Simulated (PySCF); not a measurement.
# One shape, several levels: C4H2 (1,3-butadiyne)

We compute a comparison of 6 runs (HF/3-21G, B3LYP/6-31G*, B3LYP/aug-cc-pVDZ, BHLYP/aug-cc-pVDZ, M06-2X/aug-cc-pVDZ, SCS-MP2/aug-cc-pVDZ) of C4H2 (1,3-butadiyne). 

The calculation is run with PySCF 2.14.0.

3 further runs of the same task are left out: 3 set aside as unsound or not needed.

## (1) The molecule

C4H2 has 6 atoms, charge 0, and is taken as a singlet. SMILES: `C#CC#C`. One bond was lengthened or shortened from a relaxed shape.

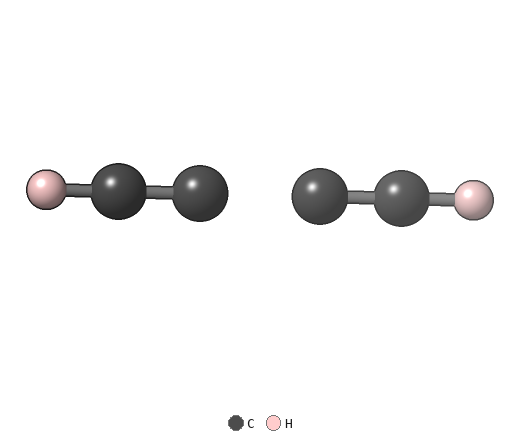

Viewed from a chosen angle; carbon dark grey, hydrogen pink.

## (2) A single-point energy at HF/3-21G (run 1)

Input file job.py:

```python
from pyscf import gto

molecule = gto.M(
    atom='''
C      3.263512    -2.534635     1.321597
C      1.551099    -1.204910     0.628105
C     -0.969581     0.752772    -0.392647
C     -2.681805     2.082799    -1.086045
H      4.776710    -3.709553     1.934360
H     -4.194757     3.258115    -1.698656
''',
    spin=0,
    basis='3-21g',
    unit='bohr',
    max_memory=1860,
    verbose=3,
    charge=0,
)

mf = molecule.RHF()
mf.conv_tol = 1e-10
mf.kernel()
if not mf.converged:
    mf = mf.newton().run(mf.mo_coeff, mf.mo_occ)

e_tot = mf.e_tot
print('Final energy', e_tot)
```

Started as:

```console
$ OMP_NUM_THREADS=1 python job.py
```

Standard output:

```text
converged SCF energy = -151.577449322562
Final energy -151.57744932256188
```

Run time: 0.83 s. Hardware: 1 thread of Arm Neoverse V1, shared host; peak memory 0.12 GiB.

## (3) A single-point energy at B3LYP/6-31G(d) (spherical functions) (run 2)

Input file job.py:

```python
from pyscf import gto, dft

mol = gto.Mole()
mol.atom = '''
C    1.726976  -1.341271   0.699359
C    0.820806  -0.637611   0.332379
C   -0.513080   0.398350  -0.207780
C   -1.419150   1.102170  -0.574710
H    2.527726  -1.963011   1.023619
H   -2.219770   1.724120  -0.898890
'''
mol.max_memory = 1860
mol.basis = '6-31g*'
mol.spin = 0
mol.verbose = 4
mol.build()

myscf = dft.RKS(mol)
myscf.xc = 'b3lyp'
myscf.conv_tol = 1e-10
myscf.grids.level = 5
myscf.kernel()
if not myscf.converged:
    myscf = myscf.newton().run(myscf.mo_coeff, myscf.mo_occ)

e_final = myscf.e_tot
print('Final energy', e_final)
```

Started as:

```console
$ OMP_NUM_THREADS=1 python job.py
```

Standard output:

```text
PySCF version 2.14.0

[... 72 lines left out ...]
converged SCF energy = -153.403378245786
Final energy -153.40337824578592
```

Wall time 8.1 s (1 thread of Arm Neoverse V1, shared host); peak memory 0.31 GiB.

Run 3 isn't shown in full; the table further down has it.

## (4) The energy at BHLYP/aug-cc-pVDZ (run 4)

Input file start.xyz:

```xyz
6

C      1.726976    -1.341271     0.699359
C      0.820806    -0.637611     0.332379
C     -0.513080     0.398350    -0.207780
C     -1.419150     1.102170    -0.574710
H      2.527726    -1.963011     1.023619
H     -2.219770     1.724120    -0.898890
```

Input file run.py:

```python
from pyscf import gto, dft

mol = gto.M(
    atom='start.xyz',
    max_memory=1860,
    basis='aug-cc-pvdz',
    verbose=3,
    charge=0,
    spin=0,
)

calc0 = dft.RKS(mol, xc='bhandhlyp')
calc0.grids.level = 5
calc0.conv_tol = 1e-10
calc0.kernel()
if not calc0.converged:
    calc0 = calc0.newton().run(calc0.mo_coeff, calc0.mo_occ)

energy = calc0.e_tot
print('E(%s) = %.9f' % ('BHLYP', energy))
```

Started as:

```console
$ OMP_NUM_THREADS=1 python run.py
```

Standard output:

```text
converged SCF energy = -153.322399550575
E(BHLYP) = -153.322399551
```

Run time: 17 s. Hardware: 1 thread of Arm Neoverse V1, shared host; peak memory 0.56 GiB.

Run 5 isn't shown in full; the table further down has it.

## (5) A single-point energy at SCS-MP2/aug-cc-pVDZ (run 6)

Input file mol.xyz:

```xyz
6

C      1.726976    -1.341271     0.699359
C      0.820806    -0.637611     0.332379
C     -0.513080     0.398350    -0.207780
C     -1.419150     1.102170    -0.574710
H      2.527726    -1.963011     1.023619
H     -2.219770     1.724120    -0.898890
```

Input file run.py:

```python
from pyscf import gto, scf, mp

mol = gto.Mole()
mol.atom = 'mol.xyz'
mol.verbose = 3
mol.basis = 'aug-cc-pvdz'
mol.max_memory = 1860
mol.build()

mf = scf.RHF(mol)
mf.conv_tol = 1e-10
mf.kernel()
if not mf.converged:
    mf = mf.newton().run(mf.mo_coeff, mf.mo_occ)

pt = mp.MP2(mf, frozen=4).run()
e_tot = mf.e_tot + 1.2 * pt.e_corr_os + pt.e_corr_ss / 3
print('E = %.10f Eh' % e_tot)
```

Started as:

```console
$ OMP_NUM_THREADS=1 python run.py
```

Standard output:

```text
converged SCF energy = -152.440201314051
E(RMP2) = -152.955314126393  E_corr = -0.515112812342368
E(SCS-RMP2) = -152.945737892917  E_corr = -0.505536578866429
E = -152.9457378929 Eh
```

It took 3.3 s on 1 thread of Arm Neoverse V1, shared host; peak memory 0.3 GiB.

## (6) All runs side by side

```
run                               level  integration grid  frozen core orbitals  energy (Eh)  dipole moment (D) of the reference  HOMO energy (eV)  LUMO energy (eV)  wall time
  1                            HF/3-21G                 –                     –  -151.577449                                0.00            -10.93              4.09     0.83 s
  2  B3LYP/6-31G* (spherical functions)                 5                     –  -153.403378                                0.00             -7.64             -0.02      8.1 s
  3                   B3LYP/aug-cc-pVDZ                 5                     –  -153.427554                                0.00             -8.06             -0.68       18 s
  4                   BHLYP/aug-cc-pVDZ                 5                     –  -153.322400                                0.00             -9.35              0.35       17 s
  5                  M06-2X/aug-cc-pVDZ                 5                     –  -153.367199                                0.00             -9.54              0.05       38 s
  6                 SCS-MP2/aug-cc-pVDZ                 –                     4  -152.945738                                0.00            -10.98              0.93      3.3 s
```

## (7) Outcome

| quantity | value |
| --- | --- |
| run 6: total energy | -152.94574 Eh |
| run 6: dipole moment (Hartree–Fock density) | 0.00 D |
| run 6: HOMO energy (Hartree–Fock orbitals) | -10.98 eV |
| run 6: LUMO energy (Hartree–Fock orbitals) | 0.93 eV |
| run 6: HOMO–LUMO gap (Hartree–Fock orbitals) | 11.90 eV |
| run 6: correlation energy (4 core orbitals frozen) | -505.5 mEh |

Over runs 1, 2, 3, 4, 5 the HOMO–LUMO gap runs from 7.38 eV (B3LYP/aug-cc-pVDZ) to 15.02 eV (HF/3-21G). The two ends differ in method and basis. Totals of different functionals can't be ranked against each other. All runs together took 85 s, the longest 38 s.
